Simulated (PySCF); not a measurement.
## Electronic structure of C3H9GaO (SMILES CC(C)[O][GaH2]) in real space

```yaml
atoms:
  - { symbol: C, position_ang: [-0.8082, 0.0967, 1.2929] }
  - { symbol: C, position_ang: [-0.4606, -0.6486, 0.0124] }
  - { symbol: C, position_ang: [-0.9119, 0.1033, -1.2316] }
  - { symbol: O, position_ang: [0.9100, -0.9588, -0.0466] }
  - { symbol: Ga, position_ang: [2.3013, 0.1623, -0.0861] }
  - { symbol: H, position_ang: [-0.4668, -0.4737, 2.1697] }
  - { symbol: H, position_ang: [-0.3236, 1.0873, 1.3122] }
  - { symbol: H, position_ang: [-1.8942, 0.2521, 1.3851] }
  - { symbol: H, position_ang: [-0.9902, -1.6203, 0.0317] }
  - { symbol: H, position_ang: [-0.6418, -0.4618, -2.1361] }
  - { symbol: H, position_ang: [-2.0018, 0.2586, -1.2348] }
  - { symbol: H, position_ang: [-0.4302, 1.0944, -1.2840] }
  - { symbol: H, position_ang: [2.0593, 1.7100, -0.0498] }
  - { symbol: H, position_ang: [3.6574, -0.6021, -0.1571] }
```

Geometry: PBE0-D3(BJ)/def2-SVP.

Level of theory: PySCF 2.14.0, PBE0/def2-SVPD, SCF density, gas phase.

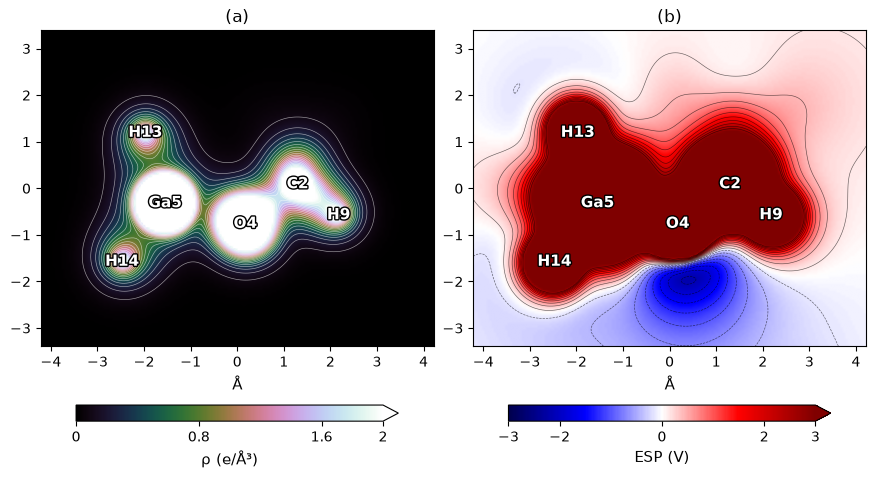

Figure 1. (a) electron density; (b) molecular electrostatic potential on the plane of atoms H13, Ga5 and H14.

Q: Describe what can be read from this map.

A:
- The section cuts through C, O, Ga and H sites.
- C–O (1.41 Å): ρ is about 2.1 e/Å³ halfway, with its minimum of 1.7 e/Å³ about 0.5 Å from C.
- Ga–O (1.79 Å): ρ is about 0.87 e/Å³ halfway.
- C–H (1.11 Å): ρ at the midpoint is about 2 e/Å³.
- Ga–H (1.56 Å): ρ at the midpoint is about 0.99 e/Å³.
- In this plane, outside the dense part of the molecule, the potential is most negative (−2.2 V) near O4.

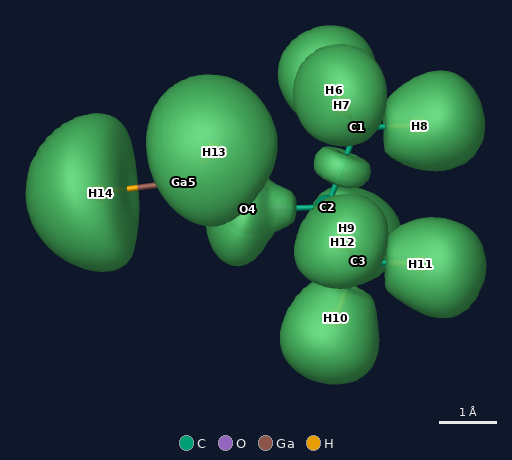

Figure 2. Isosurface of the electron localisation function at 0.75 (green), seen at a tilt. Core shells and regions of very low density are left out.

Q: Identify the bonds, lone pairs and shells in this picture.

A: The ELF exceeds this value in two regions between bonded C–C atoms (shared pairs), nine regions around hydrogen nuclei and one region on O in which the atom's valence shell and bonds are merged. Profiles from the grid: C–O (1.41 Å): the ELF peaks at about 0.90 between the atoms, as expected for a shared but strongly polarised pair. C–C (1.52 Å): the ELF peaks at about 0.95 between the atoms: localised, covalent bonding.

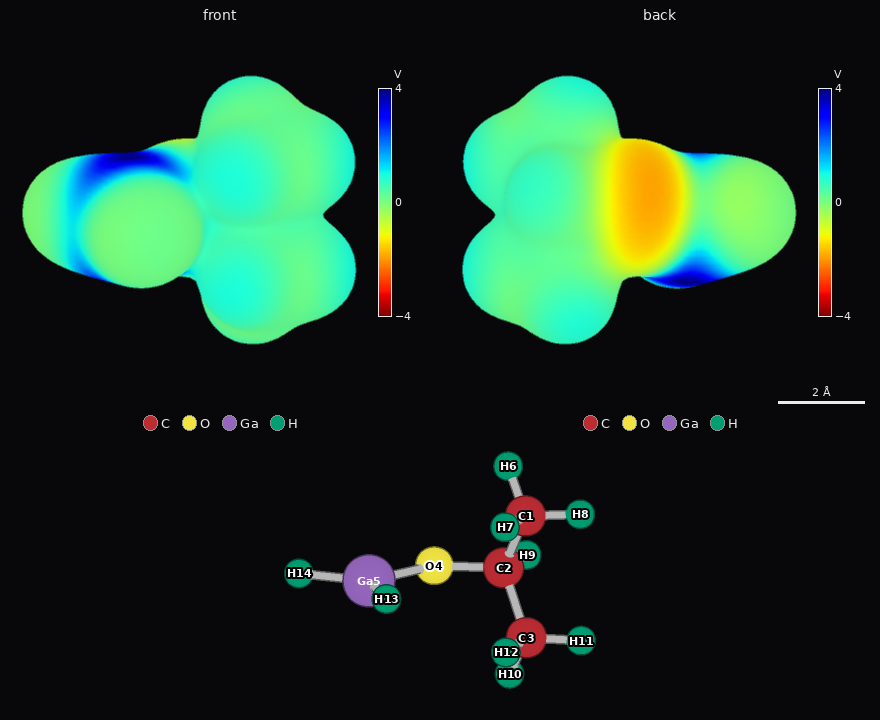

Figure 3. The electrostatic potential painted on the density surface at 0.004 e/bohr³, seen from the front and from behind; the colour scale runs from red (negative) to blue (positive). The bare structure is drawn below in the same view.

Q: Which sites attract a positive test charge, and which a negative one?

A: A positive charge is drawn to the negative regions and a negative charge to the positive ones. The most negative region (about −1.9 V) lies over O4, the most positive (about +3.8 V) over Ga5. O4 is a likely acceptor of a hydrogen bond.

Q: How polar is the molecule by this calculation?

A: Its dipole moment is 1.15 D.

The TDDFT PBE0/def2-SVPD run behind this (14 atoms in its input) needed 85 s on one thread (processor not recorded).
